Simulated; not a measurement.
## Molecular dynamics, with input and output: CH7BFN (part 1 of 3)

System: CH7BFN.
Method: RKS PBE-D4/6-31G*.

It belongs to a series of runs on one base structure; here: dynamics from the highest image of the converged band. Figures and captions count atoms from 1; the log counts them from 0 in places.

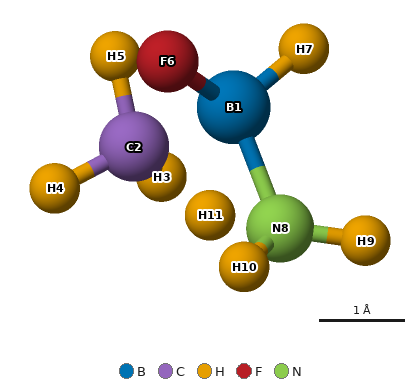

**Figure 1.** The structure as given in the input (ball-and-stick view, seen at a tilt; atoms are numbered from 1 in the order of the input). Bond lengths as drawn: B–F 1.37 Å, B–H 1.21 Å, B–N 1.58 Å, C–H 1.10 to 1.11 Å and H–N 1.02 Å.

## Key numbers

```tsv
quantity	value
outcome	finished
mean temperature over the second half	1650 K
trajectory	200 steps, 100 fs
ensemble	nve
temperature in the input	100.0 K
time step	0.5 fs
potential energy (last step)	−6029.0096 eV
mean-field energy (last step)	−6028.9285 eV
largest force (length of the vector) (last step)	2.153 eV/Å
hardware	1 thread of Arm Neoverse V1, 24 GiB of memory available, shared host
wall time	7.1 min
peak memory	0.12 GiB
```

So short a trajectory is not equilibrated.

## Input file
```yaml
crystal:
  periodic: [false, false, false]
  atoms:
    - { symbol: B, position_ang: [0.007271, -0.495588, 0.245703] }
    - { symbol: C, position_ang: [-0.081556, 0.177603, 1.991484] }
    - { symbol: H, position_ang: [-1.012256, 0.218041, 2.586688] }
    - { symbol: H, position_ang: [0.78145, -0.014072, 2.652914] }
    - { symbol: H, position_ang: [0.045045, 1.189421, 1.573939] }
    - { symbol: F, position_ang: [1.2802, -0.214247, -0.190901] }
    - { symbol: H, position_ang: [-0.937548, 0.01065, -0.322998] }
    - { symbol: "N", position_ang: [-0.240606, -2.021185, 0.567536] }
    - { symbol: H, position_ang: [-1.007499, -2.494056, 0.087188] }
    - { symbol: H, position_ang: [0.600525, -2.60118, 0.610326] }
    - { symbol: H, position_ang: [-0.325628, -1.120789, 1.555318] }
basis:
  gaussian: { orbitals: "6-31G*" }
hamiltonian:
  xc: pbe
  dispersion: d4
md:
  timestep: 0.5
  n_steps: 200
  ensemble: nve
  temperature: 100.0
  initial_velocities: maxwell_boltzmann
  seed: 2748
```

Run as:
```bash
dft run input.yaml --threads 1 --pin off --max-ram 2048MiB --backend cpu --events-out ev --progress --plain --runs-dir out
```

## Log
```
Engine: dft, aarch64-unknown-linux-gnu
Functional definition: PBE
  parameter kappa = 0.804
  parameter beta = 0.06672455060314922
  exchange = pbe_x(kappa = kappa, mu = beta*pi^2/3)
  correlation = pbe_c(beta = beta)
936 factors; their error is unknown
mean field evaluation 1: about -6018.2333 eV, gradient 6.6e1 eV
mean field evaluation 2: about -6006.8957 eV, gradient 9.5e1 eV
mean field evaluation 4: about -6027.1181 eV, gradient 5.8e0 eV
mean field evaluation 8: about -6027.1924 eV, gradient 1.2e-1 eV
mean field evaluation 16: about -6027.1357 eV, gradient 1.6e-4 eV
mean field -6027.13565428 eV, -221.4931499555 hartree, gradient 6.6e-5 eV, S^2 0.000000; 0 other end points of the search recorded, 0 dependent functions left out
the calculation of the forces begins
reference -6027.13567698 eV, -221.4931507896 hartree; 17, 17 occupied and 57, 57 virtual orbitals, 936 factors
md step     0: t =     0.00 fs  T =   100.0 K  F+E_penalty+E_count = -6027.28622128 eV  E_kin = 0.116334 eV  conserved = -6027.16988728 eV  (26 SCF iters)
these checks for a lower state are left out or cut short: starts, cluster_reference, orbital_swaps, neighbouring_geometries, increment
936 factors; their error is unknown
mean field -6027.13342268 eV, -221.4930679459 hartree, gradient 2.6e-5 eV, S^2 0.000000; 0 other end points of the search recorded, 0 dependent functions left out
the calculation of the forces begins
reference -6027.13344536 eV, -221.4930687792 hartree; 17, 17 occupied and 57, 57 virtual orbitals, 936 factors
md step     1: t =     0.50 fs  T =    98.1 K  F+E_penalty+E_count = -6027.28394611 eV  E_kin = 0.114087 eV  conserved = -6027.16985870 eV  (29 SCF iters)
[... from here on the SCF iterations and repeated set-up lines of each step are left out, up to the last step ...]
md step     2: t =     1.00 fs  T =    92.8 K  F+E_penalty+E_count = -6027.27767331 eV  E_kin = 0.107907 eV  conserved = -6027.16976649 eV  (29 SCF iters)
md step     3: t =     1.50 fs  T =    85.3 K  F+E_penalty+E_count = -6027.26887869 eV  E_kin = 0.099242 eV  conserved = -6027.16963679 eV  (29 SCF iters)
md step     4: t =     2.00 fs  T =    77.5 K  F+E_penalty+E_count = -6027.25961370 eV  E_kin = 0.090103 eV  conserved = -6027.16951023 eV  (30 SCF iters)
md step     5: t =     2.50 fs  T =    70.9 K  F+E_penalty+E_count = -6027.25187011 eV  E_kin = 0.082443 eV  conserved = -6027.16942741 eV  (31 SCF iters)
md step     6: t =     3.00 fs  T =    66.7 K  F+E_penalty+E_count = -6027.24695359 eV  E_kin = 0.077542 eV  conserved = -6027.16941141 eV  (30 SCF iters)
md step     7: t =     3.50 fs  T =    65.0 K  F+E_penalty+E_count = -6027.24512804 eV  E_kin = 0.075670 eV  conserved = -6027.16945770 eV  (31 SCF iters)
md step     8: t =     4.00 fs  T =    65.5 K  F+E_penalty+E_count = -6027.24568402 eV  E_kin = 0.076147 eV  conserved = -6027.16953711 eV  (29 SCF iters)
md step     9: t =     4.50 fs  T =    66.9 K  F+E_penalty+E_count = -6027.24738683 eV  E_kin = 0.077777 eV  conserved = -6027.16960982 eV  (29 SCF iters)
md step    10: t =     5.00 fs  T =    68.3 K  F+E_penalty+E_count = -6027.24909331 eV  E_kin = 0.079451 eV  conserved = -6027.16964219 eV  (29 SCF iters)
md step    11: t =     5.50 fs  T =    69.3 K  F+E_penalty+E_count = -6027.25028305 eV  E_kin = 0.080665 eV  conserved = -6027.16961757 eV  (29 SCF iters)
md step    12: t =     6.00 fs  T =    70.3 K  F+E_penalty+E_count = -6027.25132994 eV  E_kin = 0.081791 eV  conserved = -6027.16953912 eV  (30 SCF iters)
md step    13: t =     6.50 fs  T =    72.2 K  F+E_penalty+E_count = -6027.25346274 eV  E_kin = 0.084036 eV  conserved = -6027.16942646 eV  (30 SCF iters)
md step    14: t =     7.00 fs  T =    76.6 K  F+E_penalty+E_count = -6027.25846235 eV  E_kin = 0.089153 eV  conserved = -6027.16930952 eV  (30 SCF iters)
md step    15: t =     7.50 fs  T =    85.1 K  F+E_penalty+E_count = -6027.26819558 eV  E_kin = 0.098975 eV  conserved = -6027.16922088 eV  (30 SCF iters)
md step    16: t =     8.00 fs  T =    98.8 K  F+E_penalty+E_count = -6027.28410606 eV  E_kin = 0.114917 eV  conserved = -6027.16918912 eV  (31 SCF iters)
md step    17: t =     8.50 fs  T =   118.2 K  F+E_penalty+E_count = -6027.30677713 eV  E_kin = 0.137545 eV  conserved = -6027.16923208 eV  (28 SCF iters)
md step    18: t =     9.00 fs  T =   143.0 K  F+E_penalty+E_count = -6027.33566407 eV  E_kin = 0.166309 eV  conserved = -6027.16935466 eV  (30 SCF iters)
md step    19: t =     9.50 fs  T =   171.5 K  F+E_penalty+E_count = -6027.36904491 eV  E_kin = 0.199497 eV  conserved = -6027.16954779 eV  (29 SCF iters)
md step    20: t =    10.00 fs  T =   201.5 K  F+E_penalty+E_count = -6027.40419864 eV  E_kin = 0.234409 eV  conserved = -6027.16978956 eV  (30 SCF iters)
md step    21: t =    10.50 fs  T =   230.2 K  F+E_penalty+E_count = -6027.43779137 eV  E_kin = 0.267747 eV  conserved = -6027.17004479 eV  (29 SCF iters, 3 dispersion substeps)
md step    22: t =    11.00 fs  T =   254.6 K  F+E_penalty+E_count = -6027.46646003 eV  E_kin = 0.296196 eV  conserved = -6027.17026391 eV  (28 SCF iters, 3 dispersion substeps)
md step    23: t =    11.50 fs  T =   272.7 K  F+E_penalty+E_count = -6027.48760788 eV  E_kin = 0.317226 eV  conserved = -6027.17038151 eV  (29 SCF iters, 3 dispersion substeps)
md step    24: t =    12.00 fs  T =   283.7 K  F+E_penalty+E_count = -6027.50038977 eV  E_kin = 0.330063 eV  conserved = -6027.17032683 eV  (28 SCF iters, 3 dispersion substeps)
md step    25: t =    12.50 fs  T =   289.4 K  F+E_penalty+E_count = -6027.50669527 eV  E_kin = 0.336637 eV  conserved = -6027.17005866 eV  (28 SCF iters, 3 dispersion substeps)
md step    26: t =    13.00 fs  T =   294.0 K  F+E_penalty+E_count = -6027.51160320 eV  E_kin = 0.341984 eV  conserved = -6027.16961908 eV  (28 SCF iters, 3 dispersion substeps)
md step    27: t =    13.50 fs  T =   303.8 K  F+E_penalty+E_count = -6027.52254401 eV  E_kin = 0.353375 eV  conserved = -6027.16916931 eV  (28 SCF iters, 3 dispersion substeps)
md step    28: t =    14.00 fs  T =   324.8 K  F+E_penalty+E_count = -6027.54674422 eV  E_kin = 0.377801 eV  conserved = -6027.16894332 eV  (28 SCF iters, 3 dispersion substeps)
md step    29: t =    14.50 fs  T =   359.8 K  F+E_penalty+E_count = -6027.58773043 eV  E_kin = 0.418625 eV  conserved = -6027.16910569 eV  (28 SCF iters, 3 dispersion substeps)
md step    30: t =    15.00 fs  T =   406.9 K  F+E_penalty+E_count = -6027.64296945 eV  E_kin = 0.473354 eV  conserved = -6027.16961567 eV  (29 SCF iters, 3 dispersion substeps)
md step    31: t =    15.50 fs  T =   459.3 K  F+E_penalty+E_count = -6027.70453828 eV  E_kin = 0.534299 eV  conserved = -6027.17023909 eV  (29 SCF iters, 3 dispersion substeps)
md step    32: t =    16.00 fs  T =   508.8 K  F+E_penalty+E_count = -6027.76263893 eV  E_kin = 0.591934 eV  conserved = -6027.17070465 eV  (29 SCF iters, 3 dispersion substeps)
md step    33: t =    16.50 fs  T =   549.2 K  F+E_penalty+E_count = -6027.80971806 eV  E_kin = 0.638858 eV  conserved = -6027.17085966 eV  (29 SCF iters, 3 dispersion substeps)
md step    34: t =    17.00 fs  T =   577.8 K  F+E_penalty+E_count = -6027.84289598 eV  E_kin = 0.672183 eV  conserved = -6027.17071341 eV  (29 SCF iters, 3 dispersion substeps)
md step    35: t =    17.50 fs  T =   596.2 K  F+E_penalty+E_count = -6027.86399178 eV  E_kin = 0.693614 eV  conserved = -6027.17037782 eV  (29 SCF iters, 3 dispersion substeps)
md step    36: t =    18.00 fs  T =   608.5 K  F+E_penalty+E_count = -6027.87792517 eV  E_kin = 0.707939 eV  conserved = -6027.16998586 eV  (29 SCF iters, 3 dispersion substeps)
md step    37: t =    18.50 fs  T =   619.8 K  F+E_penalty+E_count = -6027.89069527 eV  E_kin = 0.721056 eV  conserved = -6027.16963890 eV  (27 SCF iters, 3 dispersion substeps)
md step    38: t =    19.00 fs  T =   634.7 K  F+E_penalty+E_count = -6027.90776172 eV  E_kin = 0.738369 eV  conserved = -6027.16939292 eV  (28 SCF iters, 3 dispersion substeps)
md step    39: t =    19.50 fs  T =   656.6 K  F+E_penalty+E_count = -6027.93309084 eV  E_kin = 0.763822 eV  conserved = -6027.16926891 eV  (28 SCF iters, 3 dispersion substeps)
md step    40: t =    20.00 fs  T =   687.2 K  F+E_penalty+E_count = -6027.96875023 eV  E_kin = 0.799480 eV  conserved = -6027.16927067 eV  (28 SCF iters, 3 dispersion substeps)
md step    41: t =    20.50 fs  T =   726.7 K  F+E_penalty+E_count = -6028.01481048 eV  E_kin = 0.845414 eV  conserved = -6027.16939603 eV  (28 SCF iters, 3 dispersion substeps)
md step    42: t =    21.00 fs  T =   773.4 K  F+E_penalty+E_count = -6028.06938164 eV  E_kin = 0.899743 eV  conserved = -6027.16963855 eV  (29 SCF iters, 3 dispersion substeps)
md step    43: t =    21.50 fs  T =   824.2 K  F+E_penalty+E_count = -6028.12875905 eV  E_kin = 0.958781 eV  conserved = -6027.16997787 eV  (28 SCF iters, 3 dispersion substeps)
md step    44: t =    22.00 fs  T =   874.6 K  F+E_penalty+E_count = -6028.18781251 eV  E_kin = 1.017450 eV  conserved = -6027.17036292 eV  (28 SCF iters, 3 dispersion substeps)
md step    45: t =    22.50 fs  T =   919.9 K  F+E_penalty+E_count = -6028.24085634 eV  E_kin = 1.070160 eV  conserved = -6027.17069665 eV  (28 SCF iters, 3 dispersion substeps)
md step    46: t =    23.00 fs  T =   956.2 K  F+E_penalty+E_count = -6028.28320629 eV  E_kin = 1.112368 eV  conserved = -6027.17083833 eV  (28 SCF iters, 3 dispersion substeps)
md step    47: t =    23.50 fs  T =   982.2 K  F+E_penalty+E_count = -6028.31331893 eV  E_kin = 1.142665 eV  conserved = -6027.17065434 eV  (28 SCF iters, 3 dispersion substeps)
md step    48: t =    24.00 fs  T =  1001.1 K  F+E_penalty+E_count = -6028.33469082 eV  E_kin = 1.164567 eV  conserved = -6027.17012385 eV  (29 SCF iters, 3 dispersion substeps)
md step    49: t =    24.50 fs  T =  1019.9 K  F+E_penalty+E_count = -6028.35592929 eV  E_kin = 1.186487 eV  conserved = -6027.16944241 eV  (30 SCF iters, 3 dispersion substeps)
md step    50: t =    25.00 fs  T =  1047.5 K  F+E_penalty+E_count = -6028.38760608 eV  E_kin = 1.218620 eV  conserved = -6027.16898590 eV  (28 SCF iters, 3 dispersion substeps)
md step    51: t =    25.50 fs  T =  1089.6 K  F+E_penalty+E_count = -6028.43663271 eV  E_kin = 1.267569 eV  conserved = -6027.16906344 eV  (30 SCF iters, 3 dispersion substeps)
md step    52: t =    26.00 fs  T =  1145.1 K  F+E_penalty+E_count = -6028.50178042 eV  E_kin = 1.332131 eV  conserved = -6027.16964959 eV  (30 SCF iters, 3 dispersion substeps)
md step    53: t =    26.50 fs  T =  1206.6 K  F+E_penalty+E_count = -6028.57408434 eV  E_kin = 1.403689 eV  conserved = -6027.17039510 eV  (29 SCF iters, 3 dispersion substeps)
md step    54: t =    27.00 fs  T =  1264.5 K  F+E_penalty+E_count = -6028.64195930 eV  E_kin = 1.471046 eV  conserved = -6027.17091286 eV  (30 SCF iters, 3 dispersion substeps)
md step    55: t =    27.50 fs  T =  1311.7 K  F+E_penalty+E_count = -6028.69700412 eV  E_kin = 1.525973 eV  conserved = -6027.17103092 eV  (29 SCF iters, 3 dispersion substeps)
md step    56: t =    28.00 fs  T =  1346.1 K  F+E_penalty+E_count = -6028.73679221 eV  E_kin = 1.565977 eV  conserved = -6027.17081518 eV  (26 SCF iters, 3 dispersion substeps)
md step    57: t =    28.50 fs  T =  1369.9 K  F+E_penalty+E_count = -6028.76412511 eV  E_kin = 1.593685 eV  conserved = -6027.17043964 eV  (29 SCF iters, 3 dispersion substeps)
md step    58: t =    29.00 fs  T =  1387.8 K  F+E_penalty+E_count = -6028.78452071 eV  E_kin = 1.614461 eV  conserved = -6027.17006010 eV  (30 SCF iters, 3 dispersion substeps)
md step    59: t =    29.50 fs  T =  1404.6 K  F+E_penalty+E_count = -6028.80380674 eV  E_kin = 1.634042 eV  conserved = -6027.16976491 eV  (30 SCF iters, 3 dispersion substeps)
md step    60: t =    30.00 fs  T =  1424.4 K  F+E_penalty+E_count = -6028.82665702 eV  E_kin = 1.657073 eV  conserved = -6027.16958377 eV  (29 SCF iters, 3 dispersion substeps)
md step    61: t =    30.50 fs  T =  1449.7 K  F+E_penalty+E_count = -6028.85601208 eV  E_kin = 1.686494 eV  conserved = -6027.16951841 eV  (30 SCF iters, 3 dispersion substeps)
md step    62: t =    31.00 fs  T =  1481.4 K  F+E_penalty+E_count = -6028.89296917 eV  E_kin = 1.723403 eV  conserved = -6027.16956596 eV  (29 SCF iters, 3 dispersion substeps)
md step    63: t =    31.50 fs  T =  1519.0 K  F+E_penalty+E_count = -6028.93679710 eV  E_kin = 1.767071 eV  conserved = -6027.16972580 eV  (29 SCF iters, 3 dispersion substeps)
md step    64: t =    32.00 fs  T =  1560.1 K  F+E_penalty+E_count = -6028.98496335 eV  E_kin = 1.814971 eV  conserved = -6027.16999271 eV  (29 SCF iters, 3 dispersion substeps)
md step    65: t =    32.50 fs  T =  1601.4 K  F+E_penalty+E_count = -6029.03327812 eV  E_kin = 1.862939 eV  conserved = -6027.17033955 eV  (29 SCF iters, 3 dispersion substeps)
md step    66: t =    33.00 fs  T =  1638.1 K  F+E_penalty+E_count = -6029.07640179 eV  E_kin = 1.905703 eV  conserved = -6027.17069853 eV  (29 SCF iters, 3 dispersion substeps)
md step    67: t =    33.50 fs  T =  1665.9 K  F+E_penalty+E_count = -6029.10897900 eV  E_kin = 1.938026 eV  conserved = -6027.17095258 eV  (29 SCF iters, 3 dispersion substeps)
md step    68: t =    34.00 fs  T =  1681.8 K  F+E_penalty+E_count = -6029.12748535 eV  E_kin = 1.956529 eV  conserved = -6027.17095654 eV  (30 SCF iters, 3 dispersion substeps)
md step    69: t =    34.50 fs  T =  1686.3 K  F+E_penalty+E_count = -6029.13238742 eV  E_kin = 1.961775 eV  conserved = -6027.17061218 eV  (30 SCF iters, 3 dispersion substeps)
md step    70: t =    35.00 fs  T =  1684.3 K  F+E_penalty+E_count = -6029.12944977 eV  E_kin = 1.959469 eV  conserved = -6027.16998098 eV  (30 SCF iters, 3 dispersion substeps)
md step    71: t =    35.50 fs  T =  1684.1 K  F+E_penalty+E_count = -6029.12857703 eV  E_kin = 1.959238 eV  conserved = -6027.16933941 eV  (30 SCF iters, 3 dispersion substeps)
md step    72: t =    36.00 fs  T =  1693.8 K  F+E_penalty+E_count = -6029.13955626 eV  E_kin = 1.970504 eV  conserved = -6027.16905251 eV  (30 SCF iters, 3 dispersion substeps)
md step    73: t =    36.50 fs  T =  1716.9 K  F+E_penalty+E_count = -6029.16667569 eV  E_kin = 1.997376 eV  conserved = -6027.16929997 eV  (29 SCF iters, 3 dispersion substeps)
md step    74: t =    37.00 fs  T =  1750.3 K  F+E_penalty+E_count = -6029.20612937 eV  E_kin = 2.036213 eV  conserved = -6027.16991685 eV  (27 SCF iters, 3 dispersion substeps)
md step    75: t =    37.50 fs  T =  1786.1 K  F+E_penalty+E_count = -6029.24841707 eV  E_kin = 2.077881 eV  conserved = -6027.17053622 eV  (29 SCF iters, 3 dispersion substeps)
md step    76: t =    38.00 fs  T =  1816.2 K  F+E_penalty+E_count = -6029.28374295 eV  E_kin = 2.112867 eV  conserved = -6027.17087628 eV  (29 SCF iters, 3 dispersion substeps)
md step    77: t =    38.50 fs  T =  1835.6 K  F+E_penalty+E_count = -6029.30633862 eV  E_kin = 2.135454 eV  conserved = -6027.17088498 eV  (30 SCF iters, 3 dispersion substeps)
md step    78: t =    39.00 fs  T =  1843.7 K  F+E_penalty+E_count = -6029.31549481 eV  E_kin = 2.144818 eV  conserved = -6027.17067710 eV  (30 SCF iters, 3 dispersion substeps)
md step    79: t =    39.50 fs  T =  1842.7 K  F+E_penalty+E_count = -6029.31403503 eV  E_kin = 2.143636 eV  conserved = -6027.17039891 eV  (30 SCF iters, 3 dispersion substeps)
md step    80: t =    40.00 fs  T =  1836.1 K  F+E_penalty+E_count = -6029.30615441 eV  E_kin = 2.136011 eV  conserved = -6027.17014336 eV  (30 SCF iters, 3 dispersion substeps)
md step    81: t =    40.50 fs  T =  1827.5 K  F+E_penalty+E_count = -6029.29592053 eV  E_kin = 2.125977 eV  conserved = -6027.16994341 eV  (30 SCF iters, 3 dispersion substeps)
md step    82: t =    41.00 fs  T =  1819.6 K  F+E_penalty+E_count = -6029.28663422 eV  E_kin = 2.116831 eV  conserved = -6027.16980318 eV  (30 SCF iters, 3 dispersion substeps)
md step    83: t =    41.50 fs  T =  1814.5 K  F+E_penalty+E_count = -6029.28064784 eV  E_kin = 2.110920 eV  conserved = -6027.16972750 eV  (30 SCF iters, 3 dispersion substeps)
md step    84: t =    42.00 fs  T =  1813.3 K  F+E_penalty+E_count = -6029.27922585 eV  E_kin = 2.109495 eV  conserved = -6027.16973135 eV  (30 SCF iters, 3 dispersion substeps)
md step    85: t =    42.50 fs  T =  1815.9 K  F+E_penalty+E_count = -6029.28230007 eV  E_kin = 2.112468 eV  conserved = -6027.16983216 eV  (29 SCF iters, 3 dispersion substeps)
md step    86: t =    43.00 fs  T =  1820.8 K  F+E_penalty+E_count = -6029.28822260 eV  E_kin = 2.118188 eV  conserved = -6027.17003495 eV  (29 SCF iters, 3 dispersion substeps)
md step    87: t =    43.50 fs  T =  1825.3 K  F+E_penalty+E_count = -6029.29374461 eV  E_kin = 2.123429 eV  conserved = -6027.17031523 eV  (28 SCF iters, 3 dispersion substeps)
md step    88: t =    44.00 fs  T =  1825.7 K  F+E_penalty+E_count = -6029.29447084 eV  E_kin = 2.123865 eV  conserved = -6027.17060603 eV  (28 SCF iters, 3 dispersion substeps)
md step    89: t =    44.50 fs  T =  1818.2 K  F+E_penalty+E_count = -6029.28596115 eV  E_kin = 2.115162 eV  conserved = -6027.17079923 eV  (28 SCF iters, 3 dispersion substeps)
md step    90: t =    45.00 fs  T =  1800.5 K  F+E_penalty+E_count = -6029.26542265 eV  E_kin = 2.094649 eV  conserved = -6027.17077414 eV  (28 SCF iters, 3 dispersion substeps)
md step    91: t =    45.50 fs  T =  1773.4 K  F+E_penalty+E_count = -6029.23350771 eV  E_kin = 2.063044 eV  conserved = -6027.17046379 eV  (28 SCF iters, 3 dispersion substeps)
md step    92: t =    46.00 fs  T =  1740.9 K  F+E_penalty+E_count = -6029.19520651 eV  E_kin = 2.025271 eV  conserved = -6027.16993503 eV  (28 SCF iters, 3 dispersion substeps)
md step    93: t =    46.50 fs  T =  1710.0 K  F+E_penalty+E_count = -6029.15870285 eV  E_kin = 1.989294 eV  conserved = -6027.16940849 eV  (26 SCF iters, 3 dispersion substeps)
md step    94: t =    47.00 fs  T =  1687.3 K  F+E_penalty+E_count = -6029.13201221 eV  E_kin = 1.962863 eV  conserved = -6027.16914891 eV  (29 SCF iters, 3 dispersion substeps)
md step    95: t =    47.50 fs  T =  1676.0 K  F+E_penalty+E_count = -6029.11907258 eV  E_kin = 1.949797 eV  conserved = -6027.16927548 eV  (30 SCF iters, 3 dispersion substeps)
md step    96: t =    48.00 fs  T =  1674.8 K  F+E_penalty+E_count = -6029.11799967 eV  E_kin = 1.948330 eV  conserved = -6027.16966969 eV  (30 SCF iters, 3 dispersion substeps)
md step    97: t =    48.50 fs  T =  1678.5 K  F+E_penalty+E_count = -6029.12278433 eV  E_kin = 1.952699 eV  conserved = -6027.17008561 eV  (30 SCF iters, 3 dispersion substeps)
md step    98: t =    49.00 fs  T =  1681.8 K  F+E_penalty+E_count = -6029.12689432 eV  E_kin = 1.956553 eV  conserved = -6027.17034116 eV  (30 SCF iters, 3 dispersion substeps)
md step    99: t =    49.50 fs  T =  1681.1 K  F+E_penalty+E_count = -6029.12606315 eV  E_kin = 1.955659 eV  conserved = -6027.17040443 eV  (30 SCF iters, 3 dispersion substeps)
md step   100: t =    50.00 fs  T =  1675.0 K  F+E_penalty+E_count = -6029.11893988 eV  E_kin = 1.948599 eV  conserved = -6027.17034130 eV  (30 SCF iters, 3 dispersion substeps)
md step   101: t =    50.50 fs  T =  1664.2 K  F+E_penalty+E_count = -6029.10624193 eV  E_kin = 1.936018 eV  conserved = -6027.17022362 eV  (30 SCF iters, 3 dispersion substeps)
```
